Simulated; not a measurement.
# ZnS: one crystal, several gaps

ZnS, cubic, space group F4̄3m (No. 216); a = 5.391 Å. Every run used the same cell, in the unnamed code. It was relaxed with r²SCAN.

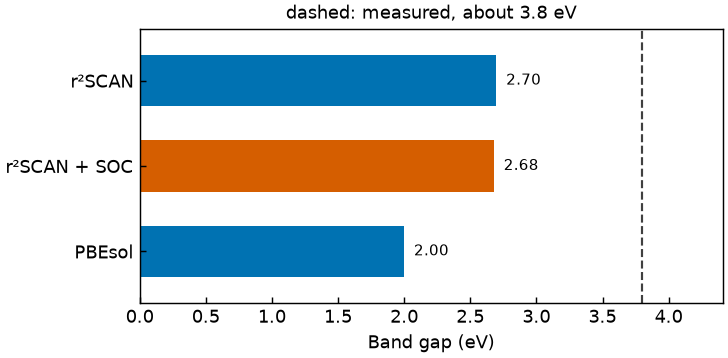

PBEsol gives the smallest gap, 2.00 eV, and r²SCAN the largest, 2.70 eV. Spin–orbit coupling (SOC) lowers the gap of r²SCAN by 0.02 eV. Beside the measured gap of about 3.8 eV, PBEsol lies 47 % too low and r²SCAN 29 % too low. All place the band edges at Γ, so the gap is direct.

Unless a measurement is named, the values are calculated.

Wall times in the study that this comes from, which may hold more runs than are used here (unnamed code, ZnS, 2 atoms, k-mesh 6×6×6, cutoff 500 eV), all on 4 threads of Arm Neoverse V2, shared host:

| run | level | dense mesh | runs | wall time |
| --- | --- | --- | --- | --- |
| SCF | r2SCAN | – | 1 | 1.3 s |
| cell relaxation | r2SCAN | – | 2 | 1.6 to 2.9 s each |
| SCF, dense-mesh levels and bands, from a saved state | r2SCAN | 18×18×18 | 1 | 4.1 s |
| SCF and states at listed k-points, from a saved state | r2SCAN | – | 1 | 2.3 s |
| SCF | r2SCAN, spin-orbit | – | 1 | 3.1 s |
| SCF, dense-mesh levels and bands, from a saved state | r2SCAN, spin-orbit | 18×18×18 | 1 | 20 s |
| SCF and states at listed k-points, from a saved state | r2SCAN, spin-orbit | – | 1 | 11 s |

Each time is that of one step. Some steps read the files of earlier runs, which need not all be listed here.
